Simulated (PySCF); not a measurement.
## Geometry relaxation, with input and output: C₆H₄INO₂

System: C₆H₄INO₂.
Method: PBE0-D3(BJ)/def2-SVP geometry optimisation, gas phase (PySCF 2.14.0).

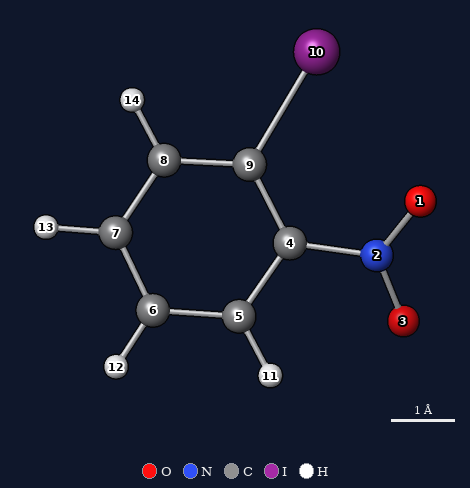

**Figure 1.** The structure as given in the input (ball-and-stick view, seen at a tilt; atoms are numbered from 1 in the order of the input).

**Results in brief**

```json
{"quantity": "outcome", "value": "converged"}
{"quantity": "total energy", "value": "−733.062486 hartree"}
{"quantity": "dipole moment", "value": "4.38 D"}
{"quantity": "point group", "value": "C1"}
{"quantity": "hardware", "value": "1 CPU thread, shared host"}
{"quantity": "wall time", "value": "2.3 min"}
{"quantity": "peak memory", "value": "0.75 GiB"}
```

**Input file**
```
{"job": {"xc": "PBE0", "basis": "def2-SVP", "d3": "d3bj", "grid": 1, "maxiter": 30, "shake": 0.01, "kind": "geom"}, "charge": 0, "multiplicity": 1}
O      3.022590     0.304980     0.469900
N      2.240470    -0.434730    -0.095410
O      2.562280    -1.433580    -0.695550
C      0.864560    -0.146370    -0.041890
C     -0.026230    -1.249250    -0.163380
C     -1.394310    -1.067190    -0.088060
C     -1.900390     0.201710     0.079570
C     -1.051050     1.300950     0.167090
C      0.310470     1.138080     0.143940
I      1.496700     2.863490     0.239150
H      0.407380    -2.222620    -0.278030
H     -2.040190    -1.923760    -0.156100
H     -3.005640     0.363320     0.121630
H     -1.493790     2.289890     0.289390
```

The first line tells a small driver script what to run in PySCF; the rest is the geometry in Å.

Launch command:
```bash
OMP_NUM_THREADS=1 python <driver script> task.json out
```

**The program's output**
```
step   0  E = -733.05703958  max force = 0.057739
step   1  E = -733.06212359  max force = 0.013391
step   2  E = -733.06200223  max force = 0.008110
step   3  E = -733.06243319  max force = 0.003771
step   4  E = -733.06245936  max force = 0.002011
step   5  E = -733.06245927  max force = 0.001836
step   6  E = -733.06248217  max force = 0.000445
step   7  E = -733.06247840  max force = 0.000740
step   8  E = -733.06248609  max force = 0.000188
optimisation converged
```

**Trajectory as extended XYZ (Å, eV, eV/Å), 9 frames, from step=0 to step=8**
```
14
Properties=species:S:1:pos:R:3:forces:R:3 step=0 energy=-19947.49808
O     3.0226    0.3050    0.4699   -0.2433  -0.1207  -0.0324
N     2.2405   -0.4347   -0.0954    1.8014  -0.0046   0.2119
O     2.5623   -1.4336   -0.6956    0.1837  -0.4555  -0.3157
C     0.8646   -0.1464   -0.0419   -2.9691  -0.2050   0.1683
C    -0.0262   -1.2492   -0.1634    0.7601   1.1981   0.2476
C    -1.3943   -1.0672   -0.0881    0.5318  -0.2074  -0.0069
C    -1.9004    0.2017    0.0796   -1.2569   0.7059  -0.0357
C    -1.0511    1.3010    0.1671   -1.1694   0.0632   0.2317
C     0.3105    1.1381    0.1439    1.6498  -0.1580  -0.2651
I     1.4967    2.8635    0.2392   -0.1086   0.2895   0.0242
H     0.4074   -2.2226   -0.2780    0.2794  -0.6321  -0.1531
H    -2.0402   -1.9238   -0.1561   -0.4171  -0.4631  -0.0472
H    -3.0056    0.3633    0.1216    0.8259  -0.0965   0.0024
H    -1.4938    2.2899    0.2894    0.1322   0.0863  -0.0301
14
Properties=species:S:1:pos:R:3:forces:R:3 step=1 energy=-19947.63642
O     3.1021    0.8116    0.7703    0.1910  -0.0303   0.0055
N     2.3575    0.0806    0.1679   -0.6886   0.1286   0.0043
O     2.6706   -0.9011   -0.4644    0.1156   0.0076   0.0070
C     0.9002    0.3895    0.2327    0.6565  -0.1496   0.0378
C     0.0565   -0.7164    0.1952   -0.0775  -0.1542  -0.0792
C    -1.3159   -0.5436    0.2986   -0.0841   0.0008   0.0003
C    -1.8344    0.7455    0.4262    0.0222  -0.0978   0.0806
C    -0.9862    1.8464    0.4446    0.1978   0.0148  -0.0128
C     0.4052    1.6876    0.3579   -0.2750   0.1265   0.0071
I     1.5503    3.4475    0.3609   -0.0059  -0.0635  -0.0187
H     0.5045   -1.7067    0.0793   -0.0144   0.0968   0.0040
H    -1.9813   -1.4108    0.2762    0.0480   0.0439   0.0227
H    -2.9095    0.8972    0.5340   -0.0475   0.0199  -0.0683
H    -1.3972    2.8517    0.5303   -0.0384   0.0565   0.0097
14
Properties=species:S:1:pos:R:3:forces:R:3 step=2 energy=-19947.63312
O     3.1245    0.7956    0.7639   -0.2426   0.3859   0.2421
N     2.3531    0.0847    0.1691    0.2470  -0.0834  -0.0147
O     2.6919   -0.8845   -0.4697   -0.4171  -0.2599  -0.2178
C     0.9034    0.3832    0.2440    0.3298  -0.0539   0.0091
C     0.0516   -0.7193    0.1966    0.0308  -0.0178  -0.0074
C    -1.3205   -0.5408    0.3039   -0.0160   0.0160  -0.0155
C    -1.8379    0.7483    0.4311   -0.0181  -0.0215   0.0216
C    -0.9885    1.8501    0.4516    0.0785  -0.0803  -0.0137
C     0.3993    1.6811    0.3679   -0.0690   0.1086   0.0015
I     1.5497    3.4316    0.3517    0.0530   0.0329   0.0010
H     0.4968   -1.7072    0.0746    0.0103  -0.0066  -0.0016
H    -1.9859   -1.4057    0.2807    0.0049  -0.0036   0.0045
H    -2.9161    0.9035    0.5138    0.0037  -0.0026  -0.0136
H    -1.3988    2.8584    0.5305    0.0046  -0.0138   0.0045
14
Properties=species:S:1:pos:R:3:forces:R:3 step=3 energy=-19947.64485
O     3.1128    0.8017    0.7693   -0.0599   0.0735   0.0508
N     2.3508    0.0833    0.1694   -0.0772   0.0080   0.0010
O     2.6698   -0.8906   -0.4739   -0.0674  -0.0690  -0.0597
C     0.9062    0.3848    0.2445    0.1939  -0.0423   0.0165
C     0.0552   -0.7188    0.1968   -0.0106   0.0235   0.0028
C    -1.3171   -0.5417    0.3038   -0.0027   0.0217  -0.0151
C    -1.8348    0.7471    0.4308   -0.0180  -0.0081   0.0200
C    -0.9854    1.8494    0.4515    0.0359  -0.0492  -0.0111
C     0.4019    1.6835    0.3682   -0.0523   0.0511  -0.0001
I     1.5532    3.4337    0.3516    0.0387   0.0348  -0.0007
H     0.5018   -1.7057    0.0747    0.0077  -0.0129  -0.0001
H    -1.9816   -1.4070    0.2804   -0.0035  -0.0108   0.0048
H    -2.9132    0.9020    0.5127    0.0107  -0.0010  -0.0124
H    -1.3973    2.8573    0.5301    0.0047  -0.0191   0.0034
14
Properties=species:S:1:pos:R:3:forces:R:3 step=4 energy=-19947.64556
O     3.1094    0.7926    0.7731   -0.0032   0.0243   0.0155
N     2.3454    0.0793    0.1689   -0.0297   0.0109  -0.0050
O     2.6558   -0.8932   -0.4822    0.0100  -0.0138  -0.0160
C     0.9088    0.3874    0.2485    0.0420  -0.0182  -0.0021
C     0.0546   -0.7142    0.1991   -0.0007  -0.0193   0.0096
C    -1.3184   -0.5419    0.3038    0.0159   0.0321  -0.0013
C    -1.8350    0.7465    0.4307    0.0371  -0.0150  -0.0079
C    -0.9805    1.8451    0.4523   -0.0319   0.1034   0.0072
C     0.4072    1.6885    0.3716   -0.0336  -0.0482  -0.0093
I     1.5609    3.4417    0.3510   -0.0177  -0.0496   0.0055
H     0.5025   -1.7006    0.0773    0.0046  -0.0116  -0.0011
H    -1.9809   -1.4088    0.2802    0.0009  -0.0074  -0.0016
H    -2.9133    0.9047    0.5054    0.0098   0.0089   0.0039
H    -1.3942    2.8519    0.5301   -0.0036   0.0037   0.0024
14
Properties=species:S:1:pos:R:3:forces:R:3 step=5 energy=-19947.64556
O     3.1002    0.7988    0.7762    0.0563  -0.0634  -0.0077
N     2.3432    0.0804    0.1685   -0.0236   0.0061  -0.0144
O     2.6579   -0.8872   -0.4886    0.0452   0.0215   0.0248
C     0.9089    0.3807    0.2495   -0.0944   0.0260  -0.0028
C     0.0538   -0.7201    0.1998    0.0139   0.0307   0.0097
C    -1.3181   -0.5390    0.3037   -0.0050  -0.0226   0.0056
C    -1.8322    0.7502    0.4304   -0.0191   0.0132  -0.0159
C    -0.9802    1.8506    0.4529    0.0057  -0.0363  -0.0033
C     0.4054    1.6818    0.3721    0.0525   0.0193  -0.0018
I     1.5699    3.4268    0.3525   -0.0189   0.0172   0.0002
H     0.4986   -1.7082    0.0788   -0.0045  -0.0065  -0.0011
H    -1.9834   -1.4039    0.2811   -0.0073   0.0009  -0.0041
H    -2.9103    0.9094    0.5015   -0.0065  -0.0039   0.0119
H    -1.3913    2.8585    0.5312    0.0059  -0.0024  -0.0010
14
Properties=species:S:1:pos:R:3:forces:R:3 step=6 energy=-19947.64618
O     3.1060    0.7903    0.7763    0.0022  -0.0059   0.0072
N     2.3436    0.0777    0.1685    0.0158   0.0148  -0.0072
O     2.6561   -0.8909   -0.4879    0.0029   0.0024   0.0014
C     0.9085    0.3835    0.2494   -0.0208  -0.0035  -0.0073
C     0.0543   -0.7178    0.1997   -0.0075   0.0159   0.0107
C    -1.3179   -0.5389    0.3035   -0.0014  -0.0070   0.0051
C    -1.8326    0.7503    0.4301   -0.0130   0.0062  -0.0134
C    -0.9805    1.8507    0.4526    0.0020  -0.0199  -0.0007
C     0.4057    1.6846    0.3720    0.0229   0.0003  -0.0022
I     1.5651    3.4324    0.3530    0.0031  -0.0015   0.0023
H     0.4999   -1.7057    0.0787   -0.0038  -0.0007  -0.0010
H    -1.9827   -1.4043    0.2808   -0.0038   0.0018  -0.0037
H    -2.9108    0.9090    0.5021   -0.0015  -0.0015   0.0094
H    -1.3923    2.8582    0.5310    0.0029  -0.0014  -0.0007
14
Properties=species:S:1:pos:R:3:forces:R:3 step=7 energy=-19947.64608
O     3.1058    0.7896    0.7811   -0.0117   0.0015   0.0008
N     2.3461    0.0784    0.1684   -0.0186  -0.0335   0.0131
O     2.6621   -0.8887   -0.4884   -0.0148   0.0012  -0.0104
C     0.9088    0.3816    0.2469    0.0101   0.0185   0.0042
C     0.0507   -0.7168    0.1988    0.0360  -0.0380  -0.0061
C    -1.3216   -0.5382    0.3031    0.0029   0.0097   0.0016
C    -1.8350    0.7516    0.4295    0.0295  -0.0060  -0.0011
C    -0.9782    1.8483    0.4510   -0.0140   0.0369   0.0043
C     0.4084    1.6829    0.3700   -0.0267   0.0004  -0.0020
I     1.5685    3.4299    0.3542   -0.0018   0.0018  -0.0007
H     0.4941   -1.7058    0.0782    0.0013  -0.0024  -0.0015
H    -1.9872   -1.4030    0.2806    0.0059   0.0002  -0.0014
H    -2.9126    0.9126    0.5062    0.0038   0.0036  -0.0011
H    -1.3875    2.8566    0.5303   -0.0020   0.0061   0.0004
14
Properties=species:S:1:pos:R:3:forces:R:3 step=8 energy=-19947.64629
O     3.1049    0.7865    0.7817    0.0003  -0.0016  -0.0001
N     2.3443    0.0767    0.1686   -0.0089  -0.0092   0.0089
O     2.6581   -0.8907   -0.4889   -0.0006   0.0052  -0.0056
C     0.9081    0.3825    0.2472    0.0097   0.0035   0.0003
C     0.0522   -0.7174    0.1986    0.0046  -0.0077  -0.0009
C    -1.3199   -0.5378    0.3029   -0.0032   0.0014   0.0014
C    -1.8333    0.7520    0.4293    0.0046  -0.0021   0.0004
C    -0.9788    1.8505    0.4511    0.0006   0.0052   0.0016
C     0.4076    1.6840    0.3702   -0.0076  -0.0003  -0.0027
I     1.5686    3.4305    0.3543    0.0015  -0.0016  -0.0003
H     0.4962   -1.7061    0.0780   -0.0011   0.0021  -0.0009
H    -1.9857   -1.4025    0.2804    0.0009   0.0015  -0.0008
H    -2.9110    0.9121    0.5060   -0.0004   0.0015  -0.0011
H    -1.3888    2.8586    0.5304   -0.0004   0.0022  -0.0001
```

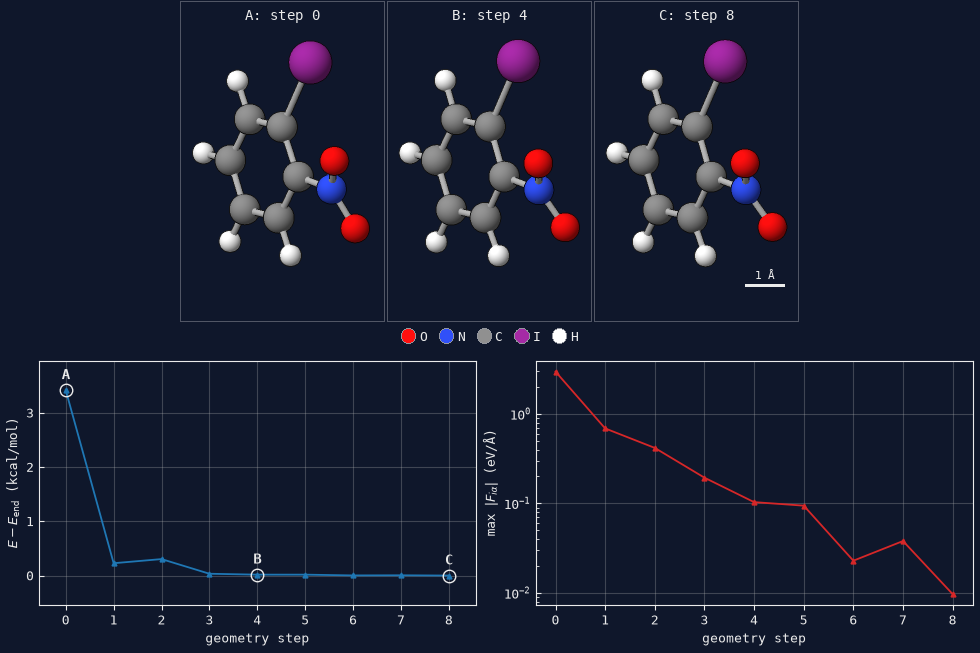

**Figure 2.** Frames of the relaxation (ball-and-stick view, seen at a tilt) above the curves, on which the letters mark them (steps are counted from 0).

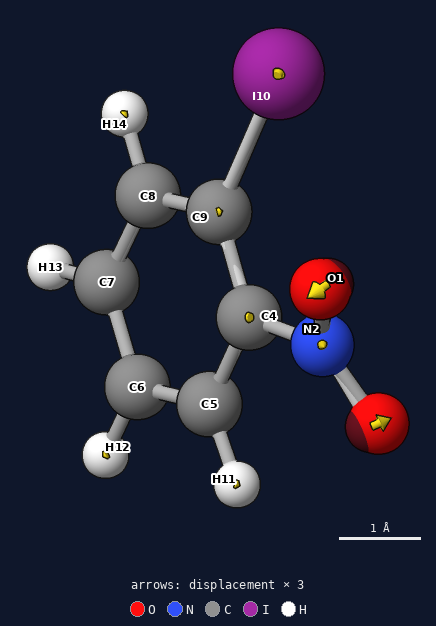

**Figure 3.** Start (faint) and end (solid) with the displacements as yellow arrows, magnified 3 times (ball-and-stick view, seen at a tilt). The two geometries are laid on each other by the best rigid fit. Over 8 geometry steps the energy falls by 3.42 kcal/mol. The largest force component goes from 3 to 0.0097 eV/Å. The largest move after the best rigid fit is that of O1, 0.12 Å. By element the largest moves are O 0.12 Å, I 0.05 Å, C 0.04 Å, N 0.03 Å, H 0.03 Å. Among the contacts that change: N2–C4 1.407 → 1.470 Å, C4–C5 1.423 → 1.395 Å, C8–C9 1.371 → 1.399 Å, C7–H13 1.118 → 1.092 Å. Among the angles that change: C5–C4–C9 118.1° → 121.1°, C4–C9–I10 122.2° → 125.1°. (Atoms are counted from 1 in the order of the input.)

Hardware used: one thread of Intel Xeon Platinum 8488C. The machine was shared with other jobs.
